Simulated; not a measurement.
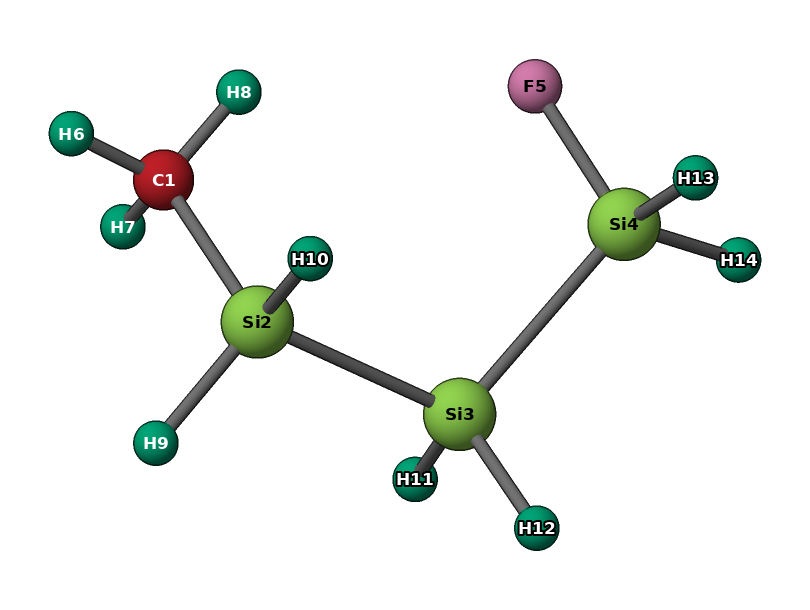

The questions are on Mulliken charges. The geometry was computed by an optimisation with PBE0-D4/def2-TZVP. No frequency run is at hand to confirm it as a minimum. Level of theory: RKS PBE0-D4/def2-TZVP.

List the Mulliken charges.

| atom | value (e) |
| --- | --- |
| C1 | −0.49 |
| Si2 | 0.12 |
| Si3 | −0.04 |
| Si4 | 0.39 |
| F5 | −0.32 |
| H6 | 0.15 |
| H7 | 0.14 |
| H8 | 0.16 |
| H9 | −0.02 |
| H10 | −0.01 |
| H11 | 0.00 |
| H12 | 0.00 |
| H13 | −0.03 |
| H14 | −0.03 |

Mulliken values depend strongly on the basis set and can even reverse the polarity of a bond.

Run time: the PBE0-D4/def2-TZVP relaxation behind this took 36 s of wall time on one NVIDIA H100 GPU, with 2 threads of AMD EPYC 7R13. Shared host and GPU; development build.
